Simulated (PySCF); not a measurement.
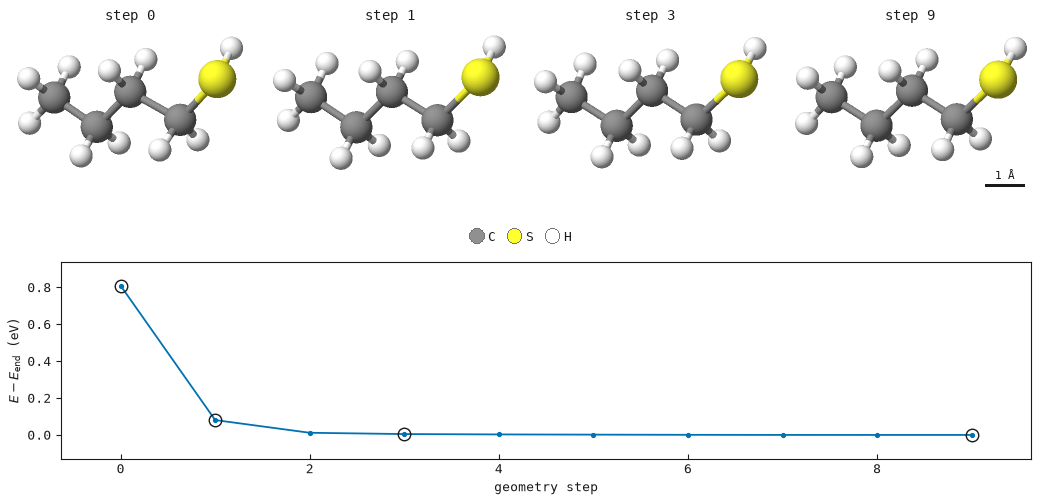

Frames of a relaxation of C₄H₁₀S, marked on the history of the run. A ball-and-stick model, seen at a tilt.

The start comes from MMFF94s. Its atoms were then displaced at random by about 0.03 Å.

Computed with PBE0-D3(BJ)/def2-SVP geometry optimisation, gas phase (PySCF 2.14.0, density-fitted response routines). 

What happens along the run?

The energy falls by 0.809 eV in 9 geometry steps. The largest move after the best rigid fit is that of an H atom, 0.12 Å. Largest moves by element: H 0.12 Å, C 0.12 Å, S 0.06 Å. Among the contacts that change: C–C 1.637 → 1.519 Å, C–S 1.714 → 1.819 Å, C–C 1.448 → 1.521 Å, C–H 1.174 → 1.102 Å. Among the angles between lasting bonds that change: C–C–H 99.6° → 110.5°, S–C–H 119.2° → 109.4°, C–C–H 101.8° → 111.2°. Cost: 58 s on 1 thread of Arm Neoverse V1 (shared host). From step 0 to 1: H atoms move most (0.19 Å), energy −0.729 eV. From step 1 to 3: H atoms move most (0.09 Å), energy −0.076 eV. From step 3 to 9: an H atom moves most (0.12 Å), energy −0.005 eV.
